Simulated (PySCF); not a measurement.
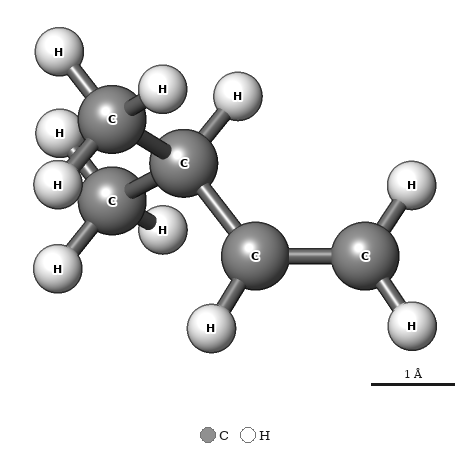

Figure 1. The structure (ball-and-stick view, seen at an oblique angle).

# NMR shielding calculation of C5H10

- system: C5H10 (3-methyl-1-butene), SMILES C=CC(C)C
- method: GIAO WP04/pcSseg-2 NMR shielding, non-relativistic, IEF-PCM chloroform (PySCF 2.14.0)

The geometry comes from this level: PBE0-D3(BJ)/def2-TZVP. Figures and captions count atoms from 1; the log counts them from 0 in places.

## Output
```
coarse grid: 11632 points
cycle   1  E = -201.7368082691  dE =  1.896e-01  |g| = 6.769e-01  |ddm| = 2.334e+00
cycle   2  E = -201.6841750279  dE =  5.263e-02  |g| = 8.000e-01  |ddm| = 1.100e+00
cycle   3  E = -201.8578375412  dE = -1.737e-01  |g| = 7.695e-02  |ddm| = 6.242e-01
cycle   4  E = -201.8585273872  dE = -6.898e-04  |g| = 5.705e-02  |ddm| = 7.886e-02
cycle   5  E = -201.8593257049  dE = -7.983e-04  |g| = 1.010e-02  |ddm| = 3.699e-02
cycle   6  E = -201.8593468966  dE = -2.119e-05  |g| = 3.455e-03  |ddm| = 8.312e-03
cycle   7  E = -201.8593496290  dE = -2.732e-06  |g| = 3.127e-04  |ddm| = 2.468e-03
final grid: 109760 points
cycle   8  E = -201.8715809810  dE = -1.929e-04  |g| = 9.422e-03  |ddm| = 8.271e-02
cycle   9  E = -201.8715706762  dE =  1.030e-05  |g| = 1.112e-02  |ddm| = 1.457e-02
cycle  10  E = -201.8716028414  dE = -3.217e-05  |g| = 1.376e-03  |ddm| = 8.418e-03
cycle  11  E = -201.8716031232  dE = -2.818e-07  |g| = 9.011e-04  |ddm| = 1.331e-03
cycle  12  E = -201.8716033239  dE = -2.007e-07  |g| = 1.462e-04  |ddm| = 5.617e-04
cycle  13  E = -201.8716033288  dE = -4.847e-09  |g| = 3.425e-05  |ddm| = 1.199e-04
cycle  14  E = -201.8716033290  dE = -2.719e-10  |g| = 2.217e-06  |ddm| = 2.432e-05
```

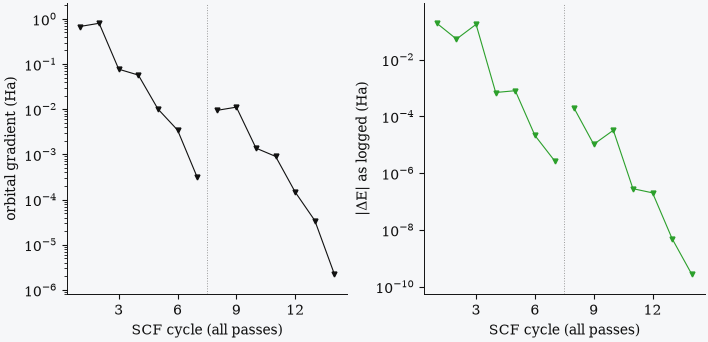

Figure 2. Convergence of the self-consistent field: orbital gradient and size of the energy change against the SCF cycle. The dotted line marks the change from a coarse to the final integration grid. The first 7 cycles use a coarse grid, the final grid takes over at cycle 8, and the field converges after 14 cycles in all.

```
converged SCF energy = -201.8716033290

GIAO shielding tensors (ppm)
atom      isotropic    diamagn.    paramagn.     s11        s22        s33       span
  0 C       55.279     253.879    -198.600    -56.515     76.323    146.030    202.545
  1 C       15.030     256.255    -241.225   -113.522     25.908    132.704    246.226
  2 C      131.540     241.395    -109.855    124.042    126.346    144.231     20.189
  3 C      148.896     242.335     -93.439    133.385    140.954    172.350     38.965
  4 C      148.832     242.342     -93.510    133.217    140.944    172.334     39.117
  5 H       26.789      32.397      -5.609     23.657     25.961     30.747      7.091
  6 H       26.920      30.319      -3.399     24.443     25.746     30.572      6.129
  7 H       26.057      33.513      -7.456     23.006     25.762     29.404      6.398
  8 H       29.588      33.246      -3.658     27.724     27.729     33.312      5.588
  9 H       30.869      30.637       0.233     27.103     28.862     36.642      9.540
 10 H       30.777      30.363       0.415     27.149     28.674     36.510      9.361
 11 H       30.968      31.451      -0.483     28.041     29.262     35.601      7.560
 12 H       30.967      31.449      -0.482     28.044     29.264     35.595      7.551
 13 H       30.874      30.642       0.231     27.108     28.876     36.637      9.529
 14 H       30.775      30.360       0.415     27.155     28.659     36.511      9.356
```

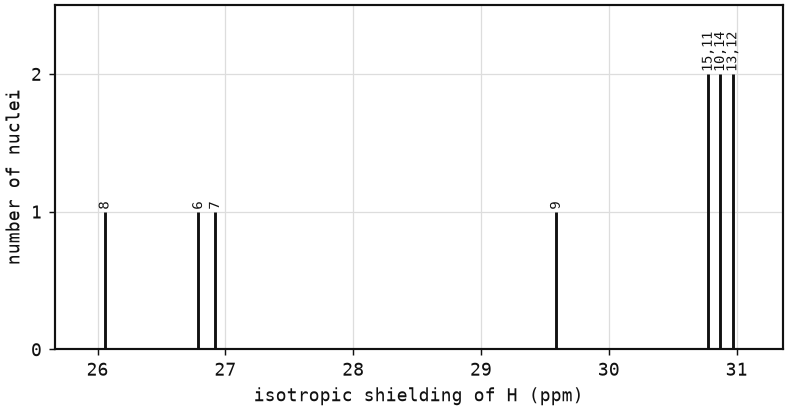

Figure 3. Isotropic shieldings of the hydrogen nuclei in this fixed geometry, labelled by atom number; shielding grows to the right, so chemical shift grows to the left. The least shielded is H8 (26.1 ppm), the most shielded H12 (31.0 ppm).

This output came from the following input.

## Input file
```
{"job": {"kind": "nmr", "xc": "WP04", "basis": "pcSseg-2", "pop": false, "solvent": "chloroform"}, "charge": 0, "multiplicity": 1}
C      2.259551     0.093159    -0.122578
C      1.062045    -0.134185     0.396847
C     -0.243129     0.108255    -0.292690
C     -1.068378     1.141510     0.468332
C     -1.018818    -1.197331    -0.444439
H      2.370863     0.487925    -1.128086
H      3.169470    -0.104828     0.432121
H      0.988919    -0.531347     1.409815
H     -0.027545     0.502601    -1.292688
H     -0.537522     2.092423     0.546906
H     -2.023825     1.320834    -0.031304
H     -1.283726     0.792604     1.482897
H     -1.238850    -1.631804     0.535477
H     -0.448807    -1.932113    -1.016471
H     -1.970686    -1.027165    -0.954025
```

The first line tells a small driver script what to run in PySCF; the rest is the geometry in Å.

Command:
```bash
OMP_NUM_THREADS=2 python <driver script> task.json out
```

## Key numbers

- outcome: converged
- total energy: −201.871603 hartree
- HOMO: −8.37 eV
- LUMO: −1.62 eV
- dipole moment: 0.48 D
- isotropic shielding, C: 15.0 to 148.9 ppm
- isotropic shielding, H: 26.1 to 31.0 ppm
- hardware: 2 CPU threads, shared host
- wall time: 70 s (CPU time 2.4 min)
- peak memory: 2.1 GiB

Hardware used: 2 threads of Intel Xeon at 2.5 GHz. The machine was shared with other jobs.
